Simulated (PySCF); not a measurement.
**Frequency calculation of C2H5NO**

- system: C2H5NO, SMILES CC(N)=O
- method: SVWN-RPA/LANL2DZ, RKS (PySCF 2.14.0)

The geometry was optimised with SVWN-RPA/LANL2DZ symmetrised.

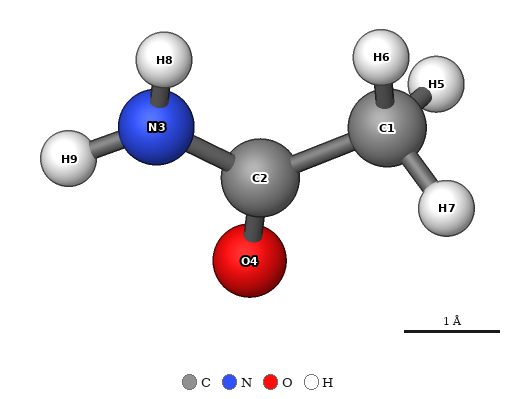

Figure 1. The structure as given in the input (ball-and-stick view, seen at a tilt; atoms are numbered from 1 in the order of the input).

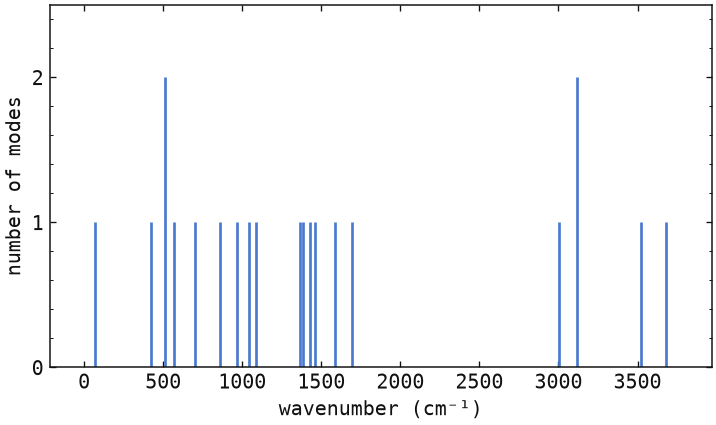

Figure 2. Harmonic vibrational wavenumbers from the force constants; neighbouring modes closer than 16 cm⁻¹ are counted in one stick. 21 modes from 70 to 3682 cm⁻¹, none imaginary.

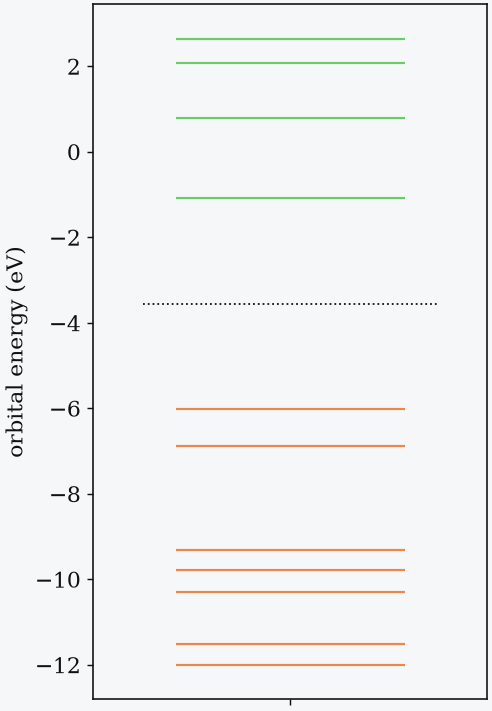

Figure 3. Orbital energies near the frontier; the dotted line parts filled from empty levels, and levels within 0.02 eV of each other stand side by side. Highest filled −6.02 eV, lowest empty −1.07 eV, 4.95 eV apart.

The input that produced these results follows, with the program's output.

### Input file (job.py)
```python
import numpy
from pyscf import gto, dft, symm
from pyscf.hessian import thermo

molecule = gto.Mole()
molecule.atom = [
    ('C', (-0.875126, 1.104586, -0.369327)),
    ('C', (0.055787, -0.035169, -0.047006)),
    ('N', (-0.044855, -0.543018, 1.223063)),
    ('O', (0.871306, -0.497545, -0.880307)),
    ('H', (-1.519811, 0.810005, -1.215411)),
    ('H', (-1.511837, 1.416031, 0.476106)),
    ('H', (-0.276921, 1.967995, -0.707308)),
    ('H', (-0.703775, -0.174451, 1.907167)),
    ('H', (0.568429, -1.319185, 1.477812)),
]
molecule.verbose = 3
molecule.max_memory = 1860
molecule.basis = 'lanl2dz'
molecule.build()

mf = dft.RKS(molecule, xc='lda,vwn_rpa')
mf = mf.density_fit(auxbasis='def2-universal-jkfit')
mf.kernel()

energy = mf.e_tot
print('E = %.10f Eh' % energy)
hess = mf.Hessian().kernel()
modes = thermo.harmonic_analysis(molecule, hess)
print('frequencies (1/cm)', numpy.round(modes['freq_wavenumber'], 1))
symm.geom.TOLERANCE = 1e-3  # for the symmetry number
th = thermo.thermo(mf, modes['freq_au'], 350, 101325)
thermo.dump_thermo(molecule, th)
```

Launched with:
```bash
OMP_NUM_THREADS=1 python job.py
```

### Log
```
converged SCF energy = -208.095801712742
E = -208.0958017127 Eh
frequencies (1/cm) [  69.7  420.8  506.   515.6  568.9  698.3  861.2  965.2 1039.6 1086.6
 1364.7 1382.  1428.5 1459.6 1584.1 1694.8 3003.6 3111.8 3116.9 3522.2
 3681.8]
temperature 350.0000 [K]
pressure 101325.00 [Pa]
Rotational constants [GHz] 10.51074 9.24174 5.07422
Symmetry number 1
Zero-point energy (ZPE) 0.07309 [Eh]   191892.116 [J/mol]
                           tot       elec      trans        rot        vib
Entropy [J/mol/K]       304.590      0.000    162.947    102.386     39.258
Cv [J/mol/K]             75.386      0.000     12.472     12.472     50.443
Cp [J/mol/K]             83.700      0.000     20.786     12.472     50.443
Internal energy [J/mol]                      4365.091   4365.091 199537.200
Internal energy [Eh]   -208.01648  -208.09580
Enthalpy [J/mol]                             7275.152   4365.091 199537.200
Enthalpy [Eh]          -208.01537
Gibbs free energy [J/mol]                  -49756.209 -31469.930 185797.043
Gibbs free energy [Eh] -208.05597
```

### Summary

```csv
quantity,value
outcome,converged
total energy,−208.095802 hartree
basis functions,46
HOMO,−6.02 eV
LUMO,−1.07 eV
zero-point energy,0.073088 hartree
dipole moment,4.30 D
"wavenumbers, lowest and highest",70 and 3682 cm⁻¹
hardware,"1 thread of AMD EPYC (Zen 3), 189 GiB of memory available, shared host"
wall time,55 s
peak memory,0.39 GiB
```
